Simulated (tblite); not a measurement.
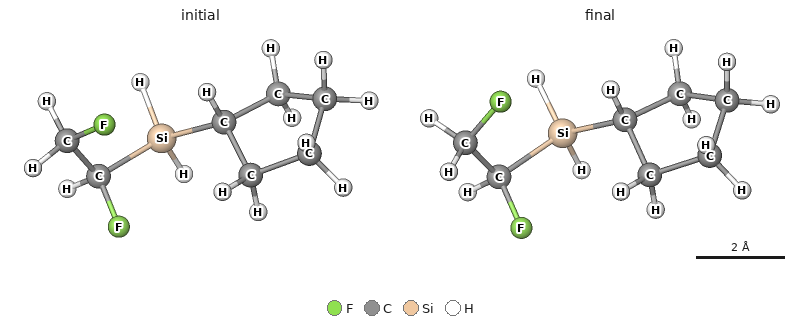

The structure of C$_{7}$H$_{14}$F$_{2}$Si before (left) and after (right) a relaxation, at one scale.

The picture is a ball-and-stick view, seen from a free direction.

The calculation used GFN2-xTB geometry optimisation, gas phase (tblite). 

### Summarise the run.

The energy falls by 0.192 eV in 89 geometry steps. The largest move after the best rigid fit is that of an F atom, 0.66 Å. Largest moves by element: F 0.66 Å, H 0.57 Å, Si 0.12 Å, C 0.07 Å. Among the contacts that change: C–Si 1.868 → 1.935 Å, C–F 1.345 → 1.376 Å, C–F 1.361 → 1.391 Å, H–Si 1.491 → 1.467 Å. Among the angles between lasting bonds that change: C–Si–H 110.5° → 104.6°, H–Si–H 106.1° → 110.6°, C–Si–H 108.9° → 112.6°. Groups turn about C–C by about 25°. The run took 2.4 s on 1 thread of AMD EPYC, on a shared host.
